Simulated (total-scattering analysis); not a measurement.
# Liquid Al₂O₃: neighbours and angles

The sample is liquid Al₂O₃ at 3750 K, 70 atoms in a periodic box. The method: ab initio molecular dynamics, DFT, PBE, plane waves, PAW, Nose-Hoover chain, no spin, fixed volume, run in the unnamed code. The density is 2.85 g/cm³, the mean pressure 5.5 GPa. All curves are averages over 1.4 ps. That is long enough for bond lengths and angles, too short for slow changes of the network. It starts from the last frame of a classical run.

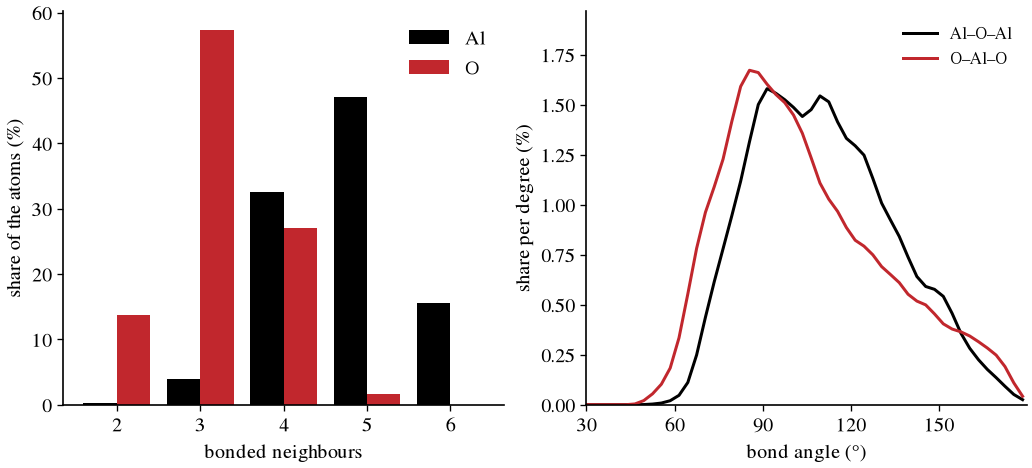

Two atoms count as bonded up to 2.68 Å for Al–O, the first minimum of their pair function; no other pairs are counted. 47 % of the Al atoms have five neighbours (4.75 on average). 57 % of the O atoms have three neighbours (3.16 on average). The Al–O–Al angle spreads widely and is most common between 86° and 118°. The O–Al–O angle spreads widely and is most common between 80° and 104°.

Unless a measurement is named, the values are calculated.

Measured cost: 89 min on 4 threads of Arm Neoverse V1, shared host (unnamed code, dynamics of 1234 steps, PBE, Al2O3, 70 atoms, k-mesh 1×1×1, cutoff 420 eV).
